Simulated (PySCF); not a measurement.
C5H14AlN (SMILES C[N+]1(C)CC[CH2][AlH2-]1)

```yaml
atoms:
  - { symbol: C, position_ang: [1.1954, -0.5362, -1.1018] }
  - { symbol: N, position_ang: [0.6863, 0.1187, 0.0916] }
  - { symbol: C, position_ang: [1.7834, 0.6027, 0.9116] }
  - { symbol: C, position_ang: [-0.1779, -0.7707, 0.8679] }
  - { symbol: C, position_ang: [-1.4477, -1.1090, 0.0903] }
  - { symbol: C, position_ang: [-2.1032, 0.1964, -0.4027] }
  - { symbol: Al, position_ang: [-0.6332, 1.5833, -0.5173] }
  - { symbol: H, position_ang: [1.9382, 0.1065, -1.5717] }
  - { symbol: H, position_ang: [1.6483, -1.5059, -0.8709] }
  - { symbol: H, position_ang: [0.3786, -0.6694, -1.8112] }
  - { symbol: H, position_ang: [1.3794, 1.1167, 1.7827] }
  - { symbol: H, position_ang: [2.3672, 1.3209, 0.3370] }
  - { symbol: H, position_ang: [2.4355, -0.2130, 1.2427] }
  - { symbol: H, position_ang: [0.3671, -1.6774, 1.1682] }
  - { symbol: H, position_ang: [-0.4686, -0.2203, 1.7679] }
  - { symbol: H, position_ang: [-2.1116, -1.6804, 0.7461] }
  - { symbol: H, position_ang: [-1.2015, -1.7565, -0.7533] }
  - { symbol: H, position_ang: [-2.7862, 0.5467, 0.3911] }
  - { symbol: H, position_ang: [-2.7666, -0.0381, -1.2439] }
  - { symbol: H, position_ang: [0.0469, 2.0532, -1.8393] }
  - { symbol: H, position_ang: [-0.5386, 2.5489, 0.7145] }
```

Geometry: GFN2-xTB.

These are results of PBE0/pcSseg-1, SCF density, gas phase, non-relativistic (PySCF), not measurements.

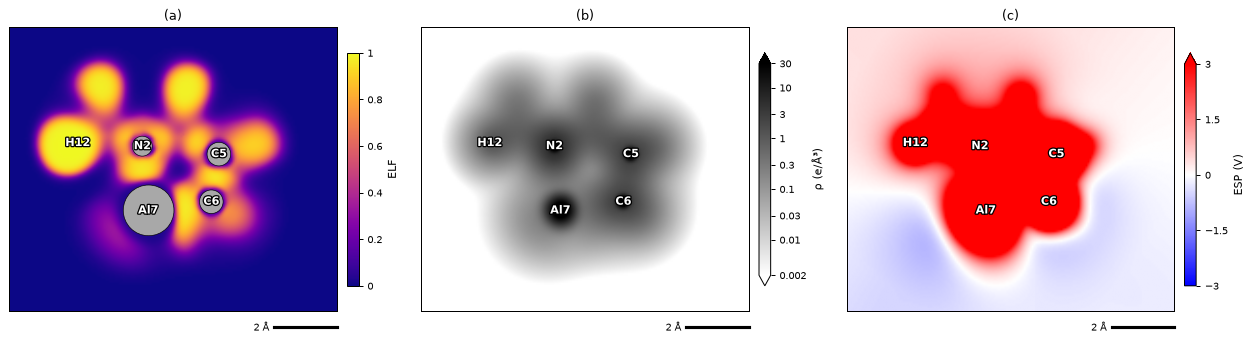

Figure 1. (a) ELF; (b) total electron density; (c) electrostatic potential on the plane of atoms C5, C6 and Al7. Grey discs cover the atomic cores in the ELF map.

Read the bonding off the picture.

The section cuts through N, C, Al and H sites. C–C (1.54 Å): the density is about 1.6 e/Å³ at the midpoint; the ELF peaks at about 0.95 between the atoms (localised, covalent bonding). C–Al (2.02 Å): the density is about 0.64 e/Å³ at the midpoint; the ELF peaks at about 0.95 between the atoms (a shared but strongly polarised pair). Al–N (2.06 Å): ρ at the midpoint is about 0.49 e/Å³; the ELF peaks at about 0.95 in the valence shell of N, 0.7 Å from its nucleus, and is about 0.75 at the midpoint. In this plane, outside the dense part of the molecule, the potential is most negative (−0.9 V) near H20, which lies off the plane.

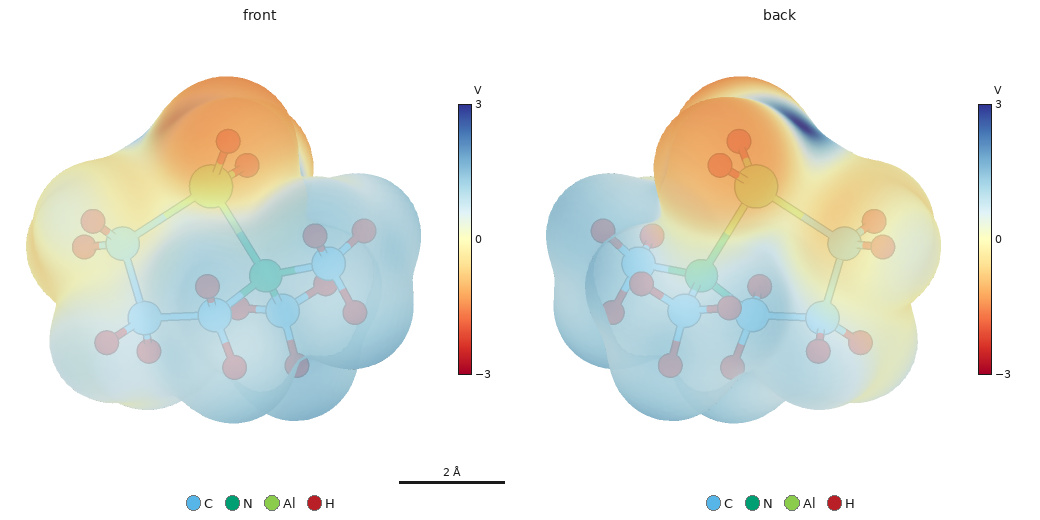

Figure 2. The electrostatic potential painted on the density surface at 0.004 e/bohr³, seen from the front and from behind; red is negative and blue positive.

Where is the surface potential most negative and most positive?

The most negative region (about −1.3 V) lies over H21, the most positive (about +2.4 V) over Al7.

Time and hardware: the PBE0/pcSseg-1 NMR shielding run behind this (21 atoms in its input) took 1.9 min of wall time on one thread (processor not recorded).
